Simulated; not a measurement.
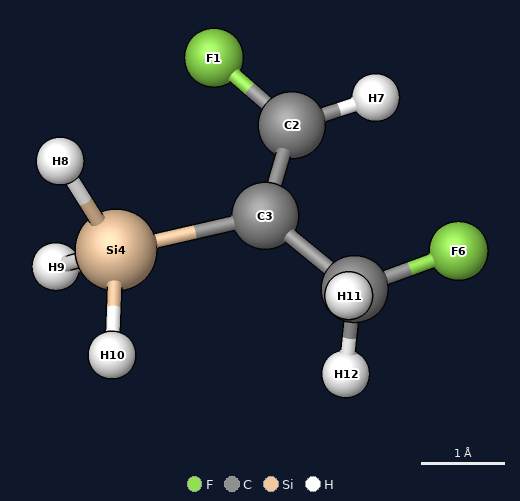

Starting structure of C3H6F2Si. The picture is a ball-and-stick view, seen at a tilt.

The start comes from PBE-D4/def2-SVP.

These are results of RKS PBE0-D4/def2-TZVP, not measurements.

The input:
```yaml
crystal:
  periodic: [false, false, false]
  atoms:
    - {symbol: F, position_ang: [-1.712633, 1.019371, 1.474396]}
    - {symbol: C, position_ang: [-0.391899, 0.875148, 1.241456]}
    - {symbol: C, position_ang: [0.062498, 0.143908, 0.209149]}
    - {symbol: Si, position_ang: [-1.165775, -0.705119, -0.948738]}
    - {symbol: C, position_ang: [1.544924, 0.008226, -0.014903]}
    - {symbol: F, position_ang: [2.285922, 0.700622, 0.931303]}
    - {symbol: H, position_ang: [0.230367, 1.411499, 1.975662]}
    - {symbol: H, position_ang: [-2.014099, -1.697830, -0.205558]}
    - {symbol: H, position_ang: [-2.058294, 0.298505, -1.622092]}
    - {symbol: H, position_ang: [-0.372895, -1.434100, -2.000325]}
    - {symbol: H, position_ang: [1.846815, -1.065491, 0.019772]}
    - {symbol: H, position_ang: [1.822070, 0.390060, -1.026123]}
basis:
  gaussian: {orbitals: def2-TZVP}
hamiltonian: {xc: pbe0, dispersion: d4}
relax: {f_tol: 0.005, max_steps: 150}
```

Run as
```bash
dft run in.yaml --threads 4 --pin off --events-out ev --progress --plain --max-ram 10444MiB
```

Where does the relaxation end?

Answer. The largest move after the best rigid fit is that of H10, 0.046 Å. By element the largest moves are H 0.046 Å, F 0.031 Å, C 0.028 Å, Si 0.018 Å. Some distances before and after: C2–C3 1.344 → 1.322 Å, C5–H11 1.116 → 1.096 Å, Si4–H8 1.502 → 1.484 Å, C2–H7 1.102 → 1.083 Å. After 5 accepted moves (6 points after the start) the energy has fallen by 5.30 kJ/mol. Largest force component: 0.79 eV/Å at the start, 0.0012 eV/Å at the end. The line search rejected the trial step at point 5 of the run, counted from 0. Cost: 33 s on 4 threads of Arm Neoverse V1 (shared host).

The structure at the end:

```xyz
12

F    -1.6972    1.0128    1.4644
C    -0.3845    0.8696    1.2330
C     0.0545    0.1485    0.2156
Si   -1.1533   -0.6980   -0.9386
C     1.5205    0.0004   -0.0256
F     2.2744    0.6826    0.9090
H     0.2201    1.3995    1.9590
H    -1.9866   -1.6837   -0.2069
H    -2.0301    0.2925   -1.6105
H    -0.3501   -1.4116   -1.9678
H     1.8168   -1.0540    0.0172
H     1.7926    0.3862   -1.0147
```
